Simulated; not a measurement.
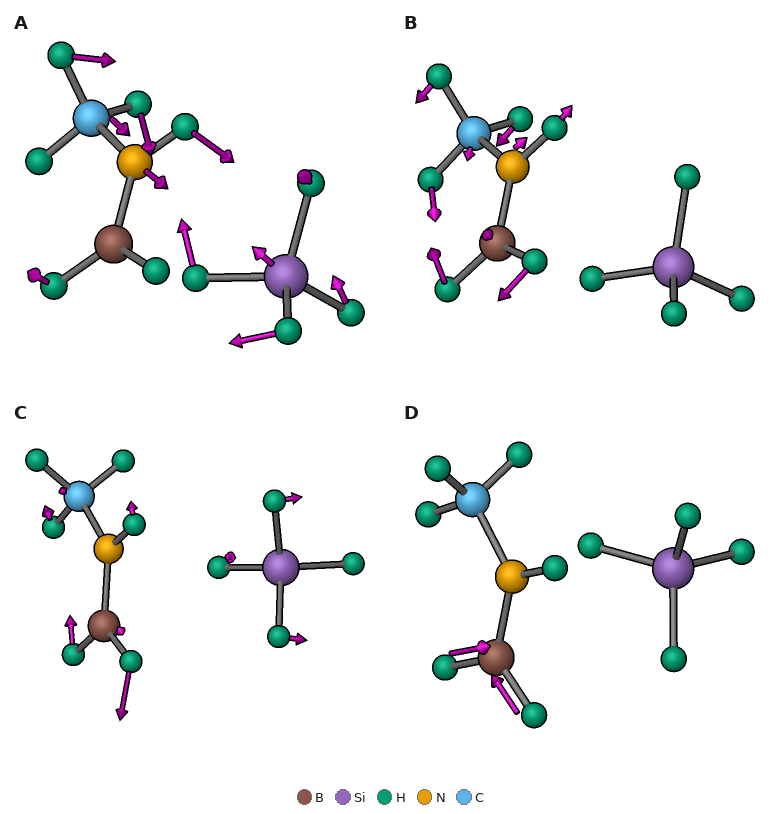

4 normal modes of one molecule or complex, as arrows. Harmonic vibrations computed with RKS PBE0-D4/def2-TZVP at a stationary point of the same level.

> Match the panels to the wavenumbers 69 cm⁻¹, 402 cm⁻¹, 896 cm⁻¹, 2569 cm⁻¹.

A: 69 cm⁻¹
B: 402 cm⁻¹
C: 896 cm⁻¹, H–B–N bending
D: 2569 cm⁻¹, in-phase stretching of 2 B–H bonds

The PBE0-D4/def2-TZVP vibrational analysis behind this (14 atoms in its input) needed 2.5 min of wall time on 4 threads of Arm Neoverse V1. The host was shared with other jobs. The program was a development build.
